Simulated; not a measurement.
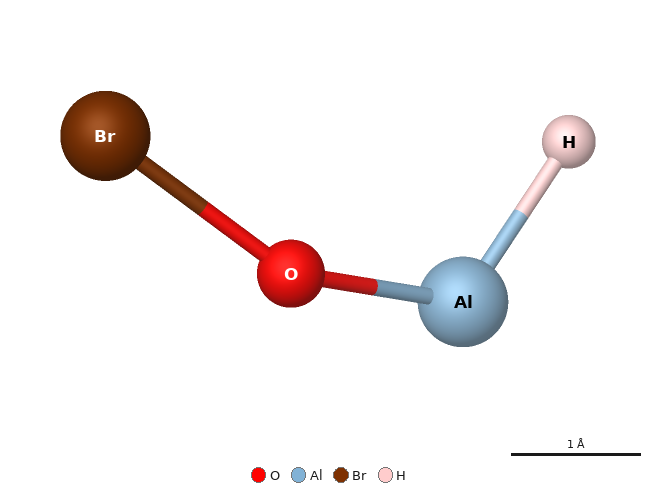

The structure as it stands in the input.

The calculation was set up as follows.

```yaml
crystal:
  periodic: [false, false, false]
  atoms:
    - {symbol: O, position_ang: [0.482943, -1.263279, 1.084929]}
    - {symbol: Al, position_ang: [0.147886, 0.063958, 0.031180]}
    - {symbol: Br, position_ang: [1.274102, -1.806090, 2.678360]}
    - {symbol: H, position_ang: [1.233909, 1.175510, -0.167012]}
basis:
  gaussian: {orbitals: def2-SVP}
magnetization: {spin_polarized: true, initial_magnetization: 1}
hamiltonian: {xc: pbe, dispersion: d4}
relax: {f_tol: 0.03, max_steps: 250}
```

It was started with:

```sh
dft run in.yaml --threads 2 --pin off --events-out ev --progress --plain --max-ram 4352MiB
```

What the program printed (its end):

```
739 factors; their error is unknown
mean field -78676.46872112 eV, -2891.3068966754 hartree, gradient 1.4e-5 eV, S^2 0.753836; 2 other end points of the search recorded, 0 dependent functions left out
the calculation of the forces begins
reference -78676.46875616 eV, -2891.3068979631 hartree; 29, 28 occupied and 40, 41 virtual orbitals, 739 factors
Total energy: -78676.55534032 eV, -2891.3100798722 hartree
Atom 0 at     0.146515    -1.392080     1.091329 Å, force     0.005555     0.006829     0.001516 eV/Å
Atom 1 at     0.248326    -0.043036     0.007842 Å, force    -0.005608    -0.004123    -0.004213 eV/Å
Atom 2 at     1.427885    -1.566020     2.526122 Å, force    -0.001347    -0.001396    -0.000972 eV/Å
Atom 3 at     1.316114     1.171235     0.002164 Å, force     0.001401    -0.001310     0.003670 eV/Å
Dipole moment:     0.000654     0.317627    -0.277740 e Å
```

Run time: the calculation behind this (4 atoms in its input) took 11 s of wall time on 2 threads of Intel Xeon Platinum 8259CL. The host was shared with other jobs. The program was a development build.
